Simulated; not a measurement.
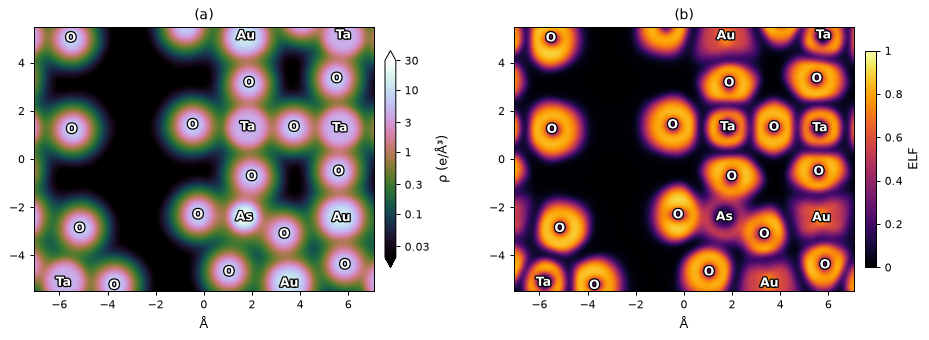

Ta₃AsAu₂O₁₃. (a) valence charge density (pseudo); (b) electron localisation function on the (010) plane of the conventional cell.

Space group Cm; a generated structure, not necessarily the stable one; changed on purpose from its base cell (volume × 0.97, shape and atoms relaxed); computed pressure about 4 GPa in this cell.

Computed with DFT PBE, scalar-relativistic, plane waves, PAW.

The density is the valence pseudo-density of a PAW calculation; it isn't the true density close to the nuclei.

```xyz
38
Lattice="-13.4249 0.0000 0.0917 0.0000 3.8119 0.0000 1.7302 0.0000 -10.2829" Properties=species:S:1:pos:R:3 pbc="T T T"
Ta   -8.7954    0.0000   -3.7492
Ta   -2.0829    1.9060   -3.7950
Ta   -6.8926    0.0000  -10.1799
Ta   -0.1801    1.9060  -10.2257
Ta   -9.7799    1.9060  -10.2012
Ta   -3.0675    0.0000  -10.2470
As   -9.6090    1.9060   -6.4650
As   -2.8965    0.0000   -6.5108
Au  -11.4467    1.9060   -3.6981
Au   -4.7343    0.0000   -3.7440
Au   -6.9192    0.0000   -6.4521
Au   -0.2067    1.9060   -6.4979
O    -8.4946    0.0000   -1.9423
O    -1.7822    1.9060   -1.9881
O    -7.0532    0.0000   -4.4862
O    -0.3408    1.9060   -4.5321
O    -8.9488    1.9060   -4.1805
O    -2.2363    0.0000   -4.2263
O    -9.9181    1.9060   -8.1382
O    -3.2057    0.0000   -8.1840
O   -11.2552    1.9060   -5.7374
O    -4.5428    0.0000   -5.7833
O    -9.4749    0.0000   -5.9842
O    -2.7625    1.9060   -6.0300
O   -11.5673    1.9060   -1.7435
O    -4.8549    0.0000   -1.7894
O   -10.8937    0.0000   -3.6099
O    -4.1812    1.9060   -3.6557
O    -6.8212    0.0000   -8.3660
O    -0.1088    1.9060   -8.4118
O    -7.6798    1.9060   -6.5608
O    -0.9674    0.0000   -6.6067
O   -11.6894    1.9060  -10.1744
O    -4.9769    0.0000  -10.2202
O    -9.2144    1.9060   -0.0146
O    -2.5020    0.0000   -0.0605
O    -9.1753    0.0000  -10.0998
O    -2.4629    1.9060  -10.1456
```

**Read the bonding off the picture.**

Atoms in the plane: Ta, As, Au and O.
As–O (1.70 Å): ρ at the midpoint is about 1.4 e/Å³; the ELF peaks at about 0.75 between the atoms.
Ta–O (1.82 Å): the density is about 1.3 e/Å³ at the midpoint; the ELF peaks at about 0.75 in the valence shell of O, 0.5 Å from its nucleus, and drops to about 0.25 between the two atoms: no localised pair shows between them.
Au–O (1.92 Å): ρ is about 1.1 e/Å³ halfway; the ELF peaks at about 0.80 in the valence shell of O, 0.6 Å from its nucleus, and is about 0.25 at the midpoint.
As–O (1.80 Å): ρ at the midpoint is about 1.1 e/Å³; the ELF peaks at about 0.75 between the atoms.
Ta–O (1.92 Å): the density is about 1.1 e/Å³ at the midpoint; the ELF peaks at about 0.80 in the valence shell of O, 0.6 Å from its nucleus, and drops to about 0.25 between the two atoms; no shared electron pair shows on this line.
The density dies away to nearly zero in the voids.
The features right at Ta and Au lie inside the PAW spheres, where the map follows smoothed inner orbitals and isn't to be read closely.

Timing: the PBE fixed-volume relaxation behind this (19 atoms in its input) needed 7.5 min of wall time on 5 threads of Intel Xeon Platinum 8488C (Sapphire Rapids), with a peak memory of 2.1 GiB. The command was `dft run input.yaml --threads 5 --pin off --max-ram 14080MiB --backend cpu --events-out ev --progress --plain --runs-dir out`. The host was shared, so the time is rough. The program was a development build.
